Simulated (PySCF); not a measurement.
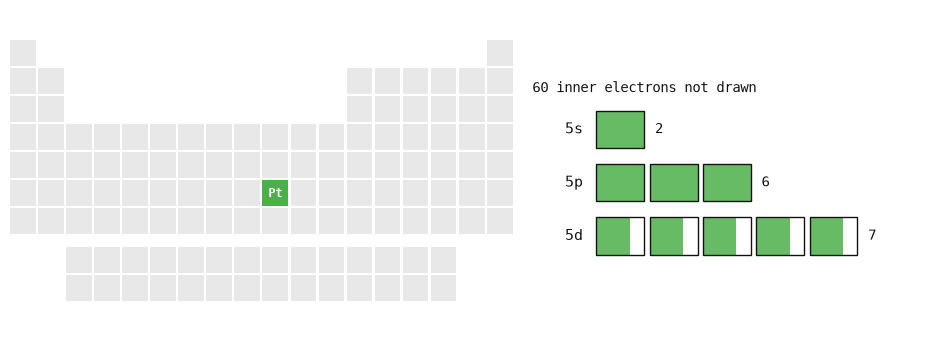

**Figure 1.** Left, the place of platinum in the periodic table; right, the outer shells of the nominal configuration: a box for each of the 2l + 1 orbitals, shaded by the share of the shell that is filled, with the electron count at the right.

# Atomic calculation for Pt³⁺

Pt³⁺, configuration 1s2 2s2 2p6 3s2 3p6 3d10 4s2 4p6 4d10 4f14 5s2 5p6 5d7, multiplicity 4. Computed at this level: unrestricted HF, aug-cc-pVDZ-PP with ECP60, scalar-relativistic core potential (PySCF).

## The input
```python
from pyscf import gto, scf, dft, mp, cc
mol = gto.M(atom="Pt 0 0 0", charge=3, spin=3, symmetry="D2h",
            basis="aug-cc-pVDZ-PP",
            ecp="aug-cc-pVDZ-PP")
mf = scf.UHF(mol)
mf.irrep_nelec = {'Ag': (3, 2), 'B1g': (1, 1), 'B2g': (1, 0), 'B3g': (1, 0), 'B1u': (1, 1), 'B2u': (1, 1), 'B3u': (1, 1)}
mf.kernel()
```

The script is an equivalent of what the driver set up; the driver started from orbitals of its own, so the log can be shorter than this script's would be, and it computed the properties (radii, ⟨L²⟩, response) afterwards. It held the occupations shell by shell, which the script's counts by irreducible representation don't always enforce.

Hardware: 1 CPU thread, shared host.

## The program's output (extracts)
```
damping factor = 0
level_shift factor = 0
DIIS = <class 'pyscf.scf.diis.CDIIS'>
diis_start_cycle = 1
diis_space = 10
diis_damp = 0
SCF conv_tol = 1e-09
SCF conv_tol_grad = None
number electrons alpha = 9  beta = 6
cycle= 1 E= -116.541831239197  delta_E= -0.00598  |g|= 0.0235  |ddm|= 0.0487
cycle= 2 E= -116.541973632002  delta_E= -0.000142  |g|= 0.00387  |ddm|= 0.00754
cycle= 3 E= -116.541978158931  delta_E= -4.53e-06  |g|= 0.000312  |ddm|= 0.00185
cycle= 4 E= -116.541978227866  delta_E= -6.89e-08  |g|= 8.64e-05  |ddm|= 0.000293
cycle= 5 E= -116.541978232404  delta_E= -4.54e-09  |g|= 1e-05  |ddm|= 9.77e-05
cycle= 6 E= -116.541978232446  delta_E= -4.19e-11  |g|= 6.71e-07  |ddm|= 1.4e-05
converged SCF energy = -116.541978232446  <S^2> = 3.7530864  2S+1 = 4.0015429
```

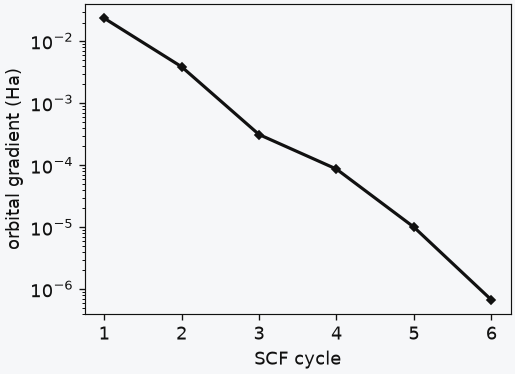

**Figure 2.** Convergence: orbital gradient against the SCF cycle. The residual falls at every step. It goes from 0.024 to 6.7×10⁻⁷ in 6 steps.

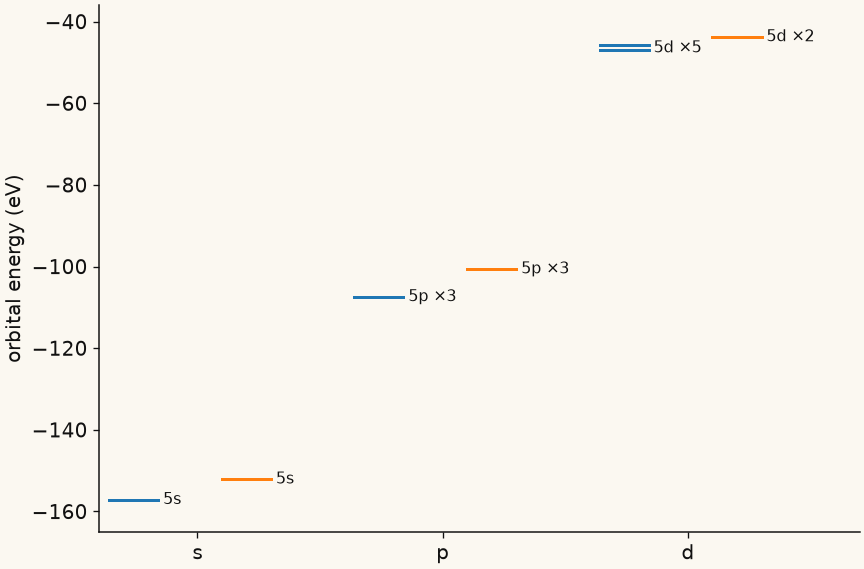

**Figure 3.** Orbital energies of the mean field, from the top down to −157.2 eV, by angular momentum, α spin at the left of each column and β at the right; ×n counts the orbitals under one label. The highest filled orbital is 5d β at −43.8 eV, the lowest empty one d β at −27.6 eV.

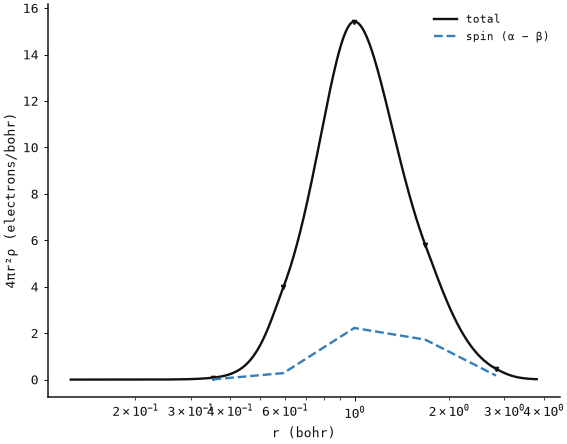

**Figure 4.** Spherically averaged radial density 4πr²ρ of the mean field (valence electrons alone, under a core potential) and its spin part; markers are the stored points, which are sparse, and the line is a monotone interpolation between them. The largest stored value is 15.4 electrons/bohr at r = 1.0 bohr. Root-mean-square radii of the shells: 5s 1.03, 5p 1.18, 5d 1.59 bohr.

## Results in brief

```
                                                quantity                    value
                                                 outcome                converged
total energy (valence electrons, under a core potential)      −116.541978 hartree
                                                    ⟨S²⟩                    3.753
                                                    ⟨L²⟩                    12.03
                                   static polarisability               5.90 bohr³
                                     C₆ of the like pair       33.4 hartree bohr⁶
                                          SCF iterations                        6
                                                CPU time  2.5 s (integrals apart)
```
